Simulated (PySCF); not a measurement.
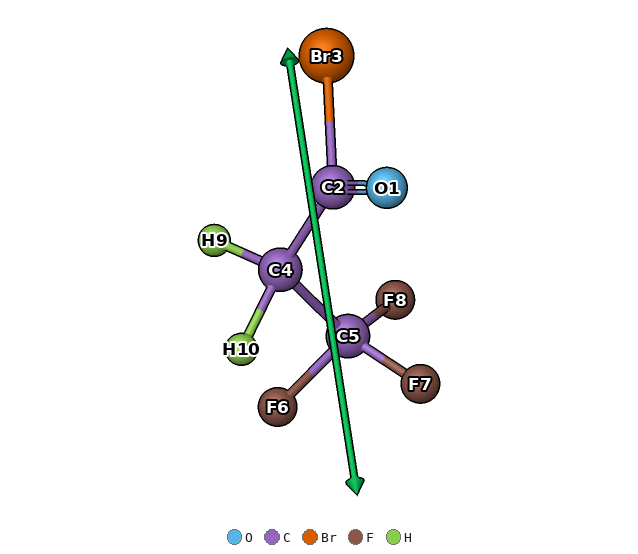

The double arrow shows the direction of the transition dipole to excited singlet state 3 (its length means nothing). Geometry: a distorted geometry made from a computed GFN2-xTB structure, not a minimum. Level of theory: TDDFT B3LYP/def2-SVPD, vertical, gas phase, core orbitals frozen in the response (PySCF 2.14.0).

**How is the transition polarised?**

Nearly parallel to the C2–Br3 bond.

**Where does the transition lie, and how strong is it?**

5.33 eV (233 nm), oscillator strength 0.029, mainly HOMO−1 → LUMO (weight 0.86); transition dipole 1.20 D.

The TDDFT B3LYP/def2-SVPD run behind this (10 atoms in its input) took 28 s (wall time) on one thread of Intel Xeon 6975P-C, with a peak memory of 0.93 GiB. The host was shared with other jobs.
